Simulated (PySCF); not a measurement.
Frequency calculation of Si$_{4}$

System: Si$_{4}$.
Method: UKS-based PBE0, Si def2-TZVP; non-relativistic Hamiltonian; density fitting (PySCF 2.14.0).

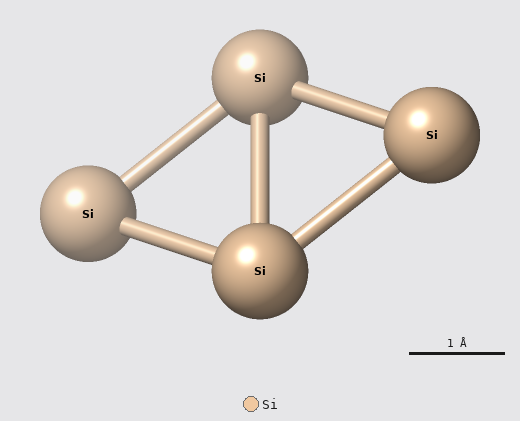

Fig. 1: The structure as given in the input (ball-and-stick view, seen at a tilt). Bond lengths as drawn: Si–Si 2.31 to 2.39 Å.

### The input
```python
from pyscf import gto, scf, dft
mol = gto.M(atom='''
Si     1.394775     0.000034     1.394680
Si     0.845365     0.000004    -0.845422
Si    -1.394775    -0.000034    -1.394680
Si    -0.845365    -0.000004     0.845422''',
    basis={'Si': 'def2-TZVP'},
    charge=0, spin=0)
mf = dft.UKS(mol, xc='PBE0')
mf.grids.atom_grid = (75, 302)
aux = {'Si': 'def2-universal-JKFIT'}
mf = mf.density_fit(auxbasis=aux)
mf.conv_tol = 1e-09
mf.diis_space = 10
mf.max_cycle = 60
mf.verbose = 4
mf.kernel()
```

The script is an equivalent of the set-up of the self-consistent field. The run itself was carried out by a driver, which started from the orbitals of the step before it where there was one and computed the further properties.

Hardware: 4 threads of Arm Neoverse V1, 24 GiB of memory available, shared host.

Launch command:
```bash
OMP_NUM_THREADS=4 python axn.py task.json out
```

### Output
```
init E= -1157.43990871491
  alpha nocc = 28  HOMO = -0.234240910663057  LUMO = -0.136846434951437
  beta  nocc = 28  HOMO = -0.234240910663058  LUMO = -0.136846434951437
  HOMO = -0.234240910663  LUMO = -0.136846434951  gap/eV = 2.65024
cycle= 1 E= -1157.43990871294  delta_E= 1.97e-09  |g|= 4.94e-05  |ddm|= 6.68e-05
  alpha nocc = 28  HOMO = -0.234241236120326  LUMO = -0.136846825566193
  beta  nocc = 28  HOMO = -0.234241236120327  LUMO = -0.136846825566193
  HOMO = -0.23424123612  LUMO = -0.136846825566  gap/eV = 2.65024
cycle= 2 E= -1157.43990869786  delta_E= 1.51e-08  |g|= 0.000136  |ddm|= 0.000183
  alpha nocc = 28  HOMO = -0.234241119561596  LUMO = -0.136846685360393
  beta  nocc = 28  HOMO = -0.234241119561597  LUMO = -0.136846685360393
  HOMO = -0.234241119562  LUMO = -0.13684668536  gap/eV = 2.65024
cycle= 3 E= -1157.4399087152  delta_E= -1.73e-08  |g|= 3.7e-06  |ddm|= 0.000135
  alpha nocc = 28  HOMO = -0.234241064526937  LUMO = -0.136846620451823
  beta  nocc = 28  HOMO = -0.234241064526938  LUMO = -0.136846620451823
  HOMO = -0.234241064527  LUMO = -0.136846620452  gap/eV = 2.65024
cycle= 4 E= -1157.43990871521  delta_E= -9.55e-12  |g|= 5.5e-07  |ddm|= 4.34e-06
  alpha nocc = 28  HOMO = -0.234241024279366  LUMO = -0.136846572736133
  beta  nocc = 28  HOMO = -0.234241024279365  LUMO = -0.136846572736133
  HOMO = -0.234241024279  LUMO = -0.136846572736  gap/eV = 2.65024
Extra cycle  E= -1157.4399087152  delta_E= 4.09e-12  |g|= 1.1e-06  |ddm|= 1.83e-06
converged SCF energy = -1157.4399087152  <S^2> = -2.1316282e-14  2S+1 = 1
```

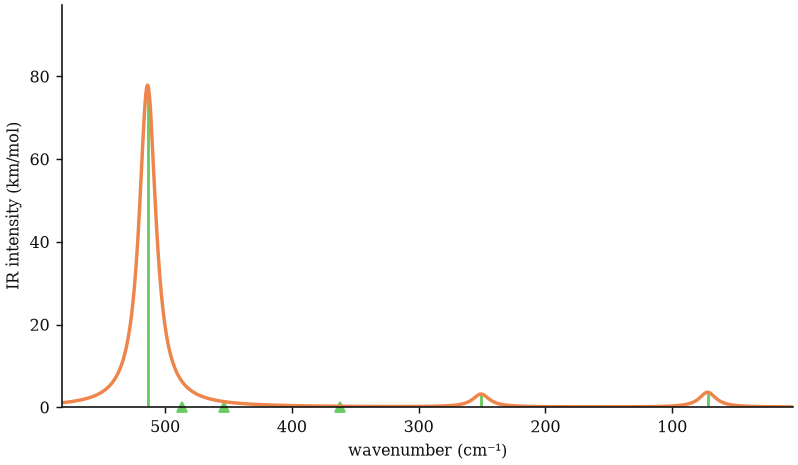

Fig. 2: Harmonic infrared spectrum, unscaled: sticks (degenerate modes added up, dark ones marked on the axis) with a Lorentzian envelope of 16 cm⁻¹ full width, scaled to the tallest stick. 6 modes from 72 to 514 cm⁻¹, none imaginary. The strongest line is at 514 cm⁻¹ (78 km/mol). All modes, in cm⁻¹ (km/mol): 72 (3.6), 251 (3.1), 362 (0.0), 454 (0.0), 487 (0.0), 514 (78).

### Summary

- outcome: converged
- total energy: −1157.439909 hartree
- HOMO: −6.37 eV
- LUMO: −3.72 eV
- zero-point energy: 0.004872 hartree
- dipole moment: 0.00 D
- wavenumbers, lowest and highest: 72 and 514 cm⁻¹
- wall time: 1.8 min (CPU time 4.9 min)
- peak memory: 1.9 GiB
